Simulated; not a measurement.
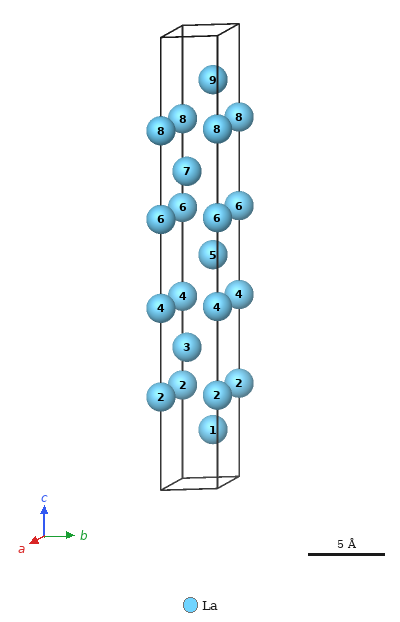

*The structure (spheres-only view of the cell of the calculation, with the vacuum cut short, seen slightly off an axis; atoms are numbered from 1 in the order of the input).*

**La: single-point calculation**

- system: La (slab, 9 atoms in the cell)
- method: DFT, r2SCAN, plane waves, PAW, no spin polarisation

Figures and captions count atoms from 1; the log counts them from 0 in places.

Input:
```yaml
crystal:
  lattice:
    - [3.7825490782, 0.0, 0.0]
    - [-1.8912745391, 3.2757835928, 0.0]
    - [0.0, 0.0, 39.0772971902]
  atoms:
    - { symbol: La, position: [0.3333333333, 0.6666666667, 0.1951884913] }
    - { symbol: La, position: [0.0, 0.0, 0.2681122642] }
    - { symbol: La, position: [0.6666666667, 0.3333333333, 0.3467257482] }
    - { symbol: La, position: [0.0, 0.0, 0.4225790757] }
    - { symbol: La, position: [0.3333333333, 0.6666666667, 0.5000000449] }
    - { symbol: La, position: [0.0, 0.0, 0.5774208939] }
    - { symbol: La, position: [0.6666666667, 0.3333333333, 0.6532743189] }
    - { symbol: La, position: [0.0, 0.0, 0.7318876743] }
    - { symbol: La, position: [0.3333333333, 0.6666666667, 0.8048114885] }
basis:
  ecutwfc: 500
kpoints:
  mp_grid: { grid: [14, 14, 1] }
hamiltonian:
  xc: r2scan
scf:
  occupations: { method: gaussian, width: 0.1 }
output:
  forces: true
  eigenvalues: true
efield:
  axis: 3
  dipole_correction: true
  ramp_width: 0.04
```

Run on 4 threads of Intel Xeon (Granite Rapids), 12 GiB of memory available, shared host.

Launched with:
```bash
dft run input.yaml --threads 4 --pin off --max-ram 10240MiB --backend cpu --events-out ev --progress --plain --runs-dir out
```

Output:
```
Engine: dft, x86_64-unknown-linux-gnu
Pseudopotentials: kind: paw
Pseudopotential: La, paw, valence charge 11, recommended cutoff 500 eV (meta_gga), La.paw
Functional definition: r2SCAN
  parameter k0 = 0.174
  parameter k1 = 0.065
  parameter a1 = 4.9479
  exchange = r2scan_x(k0 = k0, k1 = k1, a1 = a1)
  correlation = r2scan_c
Crystal: 9 atoms, lattice volume = 484.199 Å³
Basis set: ecut = 500 eV, 12131 PW (Γ), exchange–correlation on 120×120×1152 points (64 copies of the dense FFT grid, shifted against one another)
Bands: 60, of which v1, the nominal top of the filled ones, is band 50 counted from 1 (49 counted from 0)
Symmetry: 6 space group operations
k-points: 24 of 196 (time reversal used)
Non-local potential: La, projectors of the file, l = 0: 3, l = 1: 2, l = 2: 2, l = 3: 3
PAW form: soft (Blöchl's): semilocal exchange-correlation on the pseudo side does not see the compensation charge
PAW frozen core: La, regenerated for the run's functional (the file was generated under x = pbe(κ = 0.804, μ = 0.2195149727645171), c = pbe(β = 0.06672455060314922))
PAW one-centre angular grid: La, 974 points (default); XC on 160 Gauss nodes
Initial density: superposition of atomic densities (neutral atoms: chi_scale 0, normalization atom), corrected by the library's trained network
Initial wavefunctions: pseudopotential atomic-orbital guess
Functional: x = r2scan, c = r2scan; τ floored in thin density (d = 2e-4 eV/Å³)
SCF iter   1: F=—  HF=-56380.581821 eV  |F-HF|=—  |Δ(HF+E_count)|=         —  Δρ=8.41e-3  dr2=1.07e1  dr2_τ=2.48e-2  ethr=1.77e-3  p=0.000 e·Å  D=2.73e-8 V/Å  ΔV_dip=-0.00 eV  dr2_dipole=5.07e-5  V_vac-E_F(+/−)=2.69/2.69 eV  ⟨swp⟩=9.8  Hψ=8492  notcnv=0
efield: sawtooth ramp at fractional position 0.9800 (placed from the atoms, in the widest stretch of the axis that holds none; the zero of the levels goes with the place), width 0.0400; the density the first Hamiltonian is built on has a dipole p = 0.000 e·Å; the dipole correction subtracts the counter field D = 2.73e-8 V/Å, which shifts the + side's vacuum level by -0.00 eV against the − side's; the planar-averaged density in the ramp window peaks in size at 1.2e-4 e/Å³
preconditioner: auto → LDOS  [metal: Δε(μ)=0.019 eV  Ē_g=1.719 eV  σ=0.100 eV  W_gap=0.10  n_scr=92 (ndim 8)  ℏωp=8.8 eV  f_vac=0.273  D(μ)=14.14/eV (n_scr^D=118)  β→1.0]
SCF iter   2: F=—  HF=-56381.012770 eV  |F-HF|=—  |Δ(HF+E_count)|=   4.31e-1  Δρ=3.62e-3  dr2=7.30e-2  dr2_τ=6.72e-3  ethr=1.77e-3  p=0.000 e·Å  D=8.94e-8 V/Å  ΔV_dip=-0.00 eV  dr2_dipole=2.95e-5  V_vac-E_F(+/−)=2.96/2.96 eV  ⟨swp⟩=4.5  Hψ=3102  notcnv=0  defer=51
SCF iter   3: F=—  HF=-56381.020544 eV  |F-HF|=—  |Δ(HF+E_count)|=   7.77e-3  Δρ=1.17e-3  dr2=1.61e-1  dr2_τ=6.28e-4  ethr=7.37e-5  p=0.000 e·Å  D=5.07e-6 V/Å  ΔV_dip=-0.00 eV  dr2_dipole=5.22e-10  V_vac-E_F(+/−)=3.02/3.02 eV  ⟨swp⟩=3.3  Hψ=2920  notcnv=0  defer=51
SCF iter   4: F=—  HF=-56381.019497 eV  |F-HF|=—  |Δ(HF+E_count)|=   1.05e-3  Δρ=3.96e-4  dr2=2.77e-3  dr2_τ=7.10e-5  ethr=7.37e-5  p=-0.000 e·Å  D=-3.95e-6 V/Å  ΔV_dip=0.00 eV  dr2_dipole=7.96e-7  V_vac-E_F(+/−)=3.12/3.12 eV  ⟨swp⟩=2.1  Hψ=1753  notcnv=0  defer=53
SCF iter   5: F=—  HF=-56381.019702 eV  |F-HF|=—  |Δ(HF+E_count)|=   2.06e-4  Δρ=1.33e-4  dr2=7.46e-4  dr2_τ=5.00e-6  ethr=2.80e-6  p=0.000 e·Å  D=6.33e-7 V/Å  ΔV_dip=-0.00 eV  dr2_dipole=7.18e-9  V_vac-E_F(+/−)=3.15/3.15 eV  ⟨swp⟩=2.0  Hψ=2370  notcnv=0  defer=53
SCF iter   6: F=—  HF=-56381.019847 eV  |F-HF|=—  |Δ(HF+E_count)|=   1.45e-4  Δρ=6.14e-5  dr2=2.25e-4  dr2_τ=8.13e-7  ethr=7.54e-7  p=0.000 e·Å  D=1.71e-7 V/Å  ΔV_dip=-0.00 eV  dr2_dipole=2.52e-9  V_vac-E_F(+/−)=3.19/3.20 eV  ⟨swp⟩=2.0  Hψ=1649  notcnv=0  defer=53
SCF iter   7: F=—  HF=-56381.019877 eV  |F-HF|=—  |Δ(HF+E_count)|=   2.98e-5  Δρ=2.97e-5  dr2=1.97e-5  dr2_τ=2.65e-7  ethr=2.27e-7  p=0.000 e·Å  D=1.14e-6 V/Å  ΔV_dip=-0.00 eV  dr2_dipole=8.19e-9  V_vac-E_F(+/−)=3.21/3.21 eV  ⟨swp⟩=2.0  Hψ=1639  notcnv=0  defer=53
SCF iter   8: F=—  HF=-56381.020100 eV  |F-HF|=—  |Δ(HF+E_count)|=   2.22e-4  Δρ=9.41e-6  dr2=1.34e-6  dr2_τ=1.28e-8  ethr=1.99e-8  p=0.000 e·Å  D=1.94e-7 V/Å  ΔV_dip=-0.00 eV  dr2_dipole=4.23e-9  V_vac-E_F(+/−)=3.22/3.22 eV  ⟨swp⟩=2.2  Hψ=1780  notcnv=0  defer=53
SCF iter   9: F=—  HF=-56381.020100 eV  |F-HF|=—  |Δ(HF+E_count)|=   7.56e-7  Δρ=4.62e-6  dr2=7.82e-7  dr2_τ=6.54e-9  ethr=1.36e-9  p=0.000 e·Å  D=4.62e-7 V/Å  ΔV_dip=-0.00 eV  dr2_dipole=2.23e-9  V_vac-E_F(+/−)=3.22/3.22 eV  ⟨swp⟩=2.4  Hψ=2409  notcnv=0  defer=53
SCF iter  10: F=-56381.020100 eV  HF=-56381.020100 eV  |F-HF|=1.44e-8  |Δ(HF+E_count)|=   2.37e-8  Δρ=1.39e-6  dr2=2.44e-8  dr2_τ=3.52e-10  ethr=1.01e-10  p=0.000 e·Å  D=1.74e-7 V/Å  ΔV_dip=-0.00 eV  dr2_dipole=1.23e-12  V_vac-E_F(+/−)=3.22/3.22 eV  ⟨swp⟩=19.6  Hψ=8355  notcnv=0
WARN: efield: at this solve's end the planar-averaged density reaches 1.09e-5 e/Å³ inside the ramp window [0.9544, 0.0456] (bound 1e-5 e/Å³); the window's nearer edge stands 5.85 Å from this solve's nearest atom along the axis. Its work functions, free energy, forces, stress, dipole, levels and responses can be off, and this figure does not tell by how much. A short vacuum, a low `basis.ecutwfc` or `basis.ecutrho_ratio` and negative occupations (`scf.occupations.method`) can put density there. See the manual's quickstart, § The vacuum guard
SCF 1 converged in 10 iterations: F = -56381.020100 eV  dr2 = 2.44e-8
  greatest PAW one-centre occupation: 0.968 electrons in one spin orbital (limit 2), on the La atom at site 4 (counted from 0), in its partial waves of l = 0
```

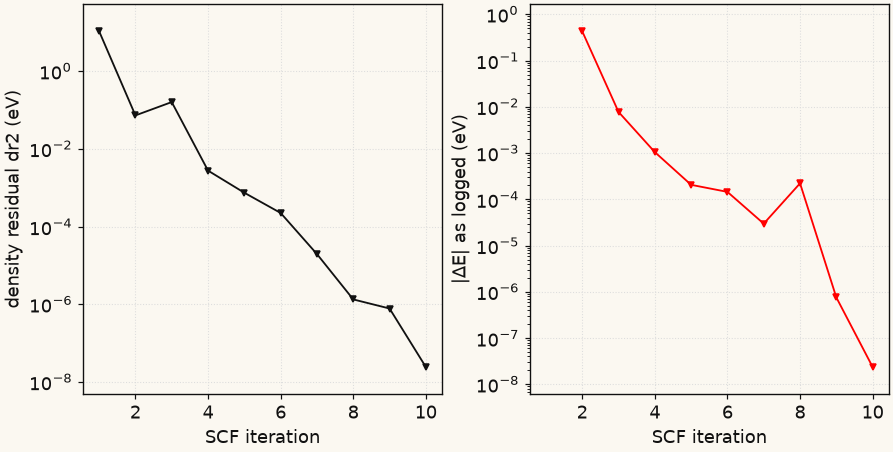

*Convergence of the self-consistent field: density residual dr2 and size of the energy change against the SCF iteration.*

The residual comes down, with one marked jump up, by a factor of about 2, at step 3.

```
SCF converged after 10 iterations
Free energy (F): -56381.020100 eV
Harris-Foulkes:  -56381.020100 eV  (|F-HF|=1.44e-8)
Internal energy: -56380.951587 eV  (E = F + TS)
E sigma→0 (E₀):  -56380.985844 eV
Entropy (-TS):   -0.068513 eV (-7.613 meV/atom)
Fermi energy:    6.755922 eV
Dipole field:    D = 0.000001 V/Å  (p = 0.000003 e·Å, saw-weighted, corrected)
Work function:   Φ+ = 3.2206 eV   Φ− = 3.2207 eV
Levels:          The Fermi level and band energies are counted from a zero that moves with the ramp; work functions are not
Vacuum region:   at the solve's end the planar-averaged density reaches 1.09e-5 e/Å³ inside the ramp window [0.9544, 0.0456] (bound 1e-5 e/Å³)
--- Per-component energies (eV) ---
  E_band       = -893.946843
  E_kinetic    = 1733.078885
  E_local      = -48683.904784  (includes V_loc(G=0)·N_el)
  E_nonlocal   = 835.583107
  E_hartree    = 23571.089787
  E_xc         = -1185.256274
  E_vxc        = -1440.399186  (∫ρ·V_xc dr)
  E_paw        = -48931.284353  (= ΣΔE_a)
  E_vpaw       = -555.717014  (= ΣTr[D̂ρ^β])
  E_aug_tail   = 0.000001  (compensation charges beyond the density's cutoff)
  E_vtau       = 75.252427  (kinetic-family band-sum trace: ∫τ·v_τ [+ j·A + Jᵃ·Aᵃ] dr)
  E_efield     = 0.000000  (sawtooth field / dipole correction)
  E_vefield    = -0.000000  (∫n·V_field dr)
  E_ewald      = 16279.125434
  E_core_change = 0.616612  (= ΣΔE_core)
  E_smearing   = -0.068513  (= −TS)
  E_closure    = 0.000000  (closes the sum)
  Σ components = -56381.020100   (vs F -56381.020100, Δ=0.00e0)
--- Forces (eV/Å), atoms counted from 1 ---
  atom   1  La    -0.00000000    -0.00000000    -0.00601919
  atom   2  La     0.00000000     0.00000000     0.00066186
  atom   3  La     0.00000000     0.00000000     0.01402501
  atom   4  La     0.00000000    -0.00000000    -0.00445288
  atom   5  La     0.00000000    -0.00000000    -0.00000414
  atom   6  La     0.00000000    -0.00000000     0.00446022
  atom   7  La     0.00000000     0.00000000    -0.01403328
  atom   8  La    -0.00000000     0.00000000    -0.00065428
  atom   9  La     0.00000000    -0.00000000     0.00601756
  max |Σ_I F_I| component: 8.68e-7 eV/Å
--- Band table (eV; the first three rows and the last of 24) ---
  k-point 0: bands = ["-27.4478", "-27.4478", "-27.2521", "-27.2204", "-27.1682", "-27.0917", "-27.0499", "-26.9780", "-26.9772", "-11.2580", "-11.2099", "-11.1007", "-10.9223", "-10.6308", "-10.3105", "-10.1769", "-10.1769", "-10.1769", "-10.1769", "-10.0748", "-10.0025", "-10.0025", "-9.9754", "-9.9754", "-9.9258", "-9.9258", "-9.8809", "-9.8650", "-9.8650", "-9.8273", "-9.8273", "-9.7861", "-9.7633", "-9.7633", "-9.7627", "-9.7627", "3.5473", "3.7808", "4.0982", "4.4457", "4.7432", "4.9547", "4.9647", "5.0180", "5.0468", "6.9262", "6.9488", "7.4944", "7.5901", "7.8331", "7.8750", "8.1054", "8.1054", "8.1095", "8.1231", "8.1231", "8.1324", "8.1737", "8.1737", "8.1921"]
  k-point 1: bands = ["-27.4409", "-27.4409", "-27.2437", "-27.2126", "-27.1616", "-27.0864", "-27.0456", "-26.9730", "-26.9723", "-11.2374", "-11.1928", "-11.0879", "-10.9158", "-10.6360", "-10.3415", "-10.2465", "-10.2251", "-10.1905", "-10.1905", "-10.0933", "-10.0545", "-10.0198", "-10.0183", "-9.9911", "-9.9661", "-9.9387", "-9.9243", "-9.8932", "-9.8749", "-9.8351", "-9.8349", "-9.8215", "-9.8104", "-9.7808", "-9.7724", "-9.7715", "3.6868", "3.9165", "4.2299", "4.5758", "4.8727", "5.0875", "5.0939", "5.1499", "5.1806", "6.8738", "6.9051", "7.3424", "7.4311", "7.5607", "7.6010", "7.7045", "7.7583", "7.9043", "7.9501", "7.9721", "8.0111", "8.1162", "8.1708", "8.1849"]
  k-point 2: bands = ["-27.4216", "-27.4216", "-27.2197", "-27.1906", "-27.1432", "-27.0716", "-27.0336", "-26.9590", "-26.9585", "-11.1786", "-11.1453", "-11.0535", "-10.9017", "-10.6612", "-10.4598", "-10.4111", "-10.3448", "-10.2283", "-10.2283", "-10.2126", "-10.1887", "-10.1148", "-10.0987", "-10.0666", "-10.0339", "-10.0255", "-9.9743", "-9.9693", "-9.9273", "-9.9096", "-9.9035", "-9.8581", "-9.8477", "-9.8063", "-9.7980", "-9.7964", "4.0719", "4.2868", "4.5826", "4.9170", "5.1999", "5.4274", "5.4333", "5.4964", "5.5311", "6.6990", "6.7427", "7.0044", "7.0272", "7.0756", "7.1607", "7.3282", "7.3582", "7.5801", "7.5864", "7.6906", "7.8064", "7.9855", "8.0684", "8.1390"]
  k-point 23: bands = ["-27.2887", "-27.2887", "-27.0185", "-27.0176", "-27.0157", "-26.9911", "-26.9896", "-26.8653", "-26.8653", "-11.0661", "-11.0643", "-10.9640", "-10.9448", "-10.9361", "-10.9320", "-10.8824", "-10.8767", "-10.8663", "-10.8273", "-10.7671", "-10.7502", "-10.6721", "-10.5915", "-10.5799", "-10.5051", "-10.4974", "-10.4296", "-10.2811", "-10.2430", "-10.2424", "-10.1588", "-10.1441", "-10.1138", "-10.0902", "-10.0225", "-9.9971", "5.6370", "5.6590", "5.7471", "5.8847", "6.0220", "6.2868", "6.3066", "6.3368", "6.4222", "6.5783", "6.5873", "6.6348", "6.6930", "6.7451", "6.8759", "7.0943", "7.1002", "7.3224", "7.3508", "7.5938", "7.5972", "7.6225", "7.7259", "7.7556"]
```

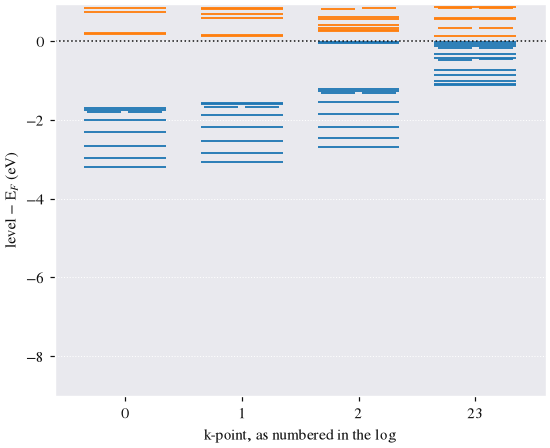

*Kohn–Sham levels near the Fermi level (dotted) at the few k-points that the log prints; levels within 0.02 eV of each other stand side by side.*

The system is metallic on the full mesh.

Summary:

| quantity | value |
| --- | --- |
| outcome | converged |
| electrons treated | 99 |
| free energy | −56381.0201 eV |
| Fermi energy | 6.756 eV |
| gap on the k-point mesh | none (metallic) |
| largest force (length of the vector) | 0.014 eV/Å |
| wall time | 21 s (CPU time 79 s) |
| peak memory | 2.3 GiB |

Settings chosen away from the usual ones: kpoints.mp_grid.grid set to [14, 14, 1] (from [9, 9, 1]). The program warns: the density in the vacuum is higher than it should be, so vacuum levels may be off.
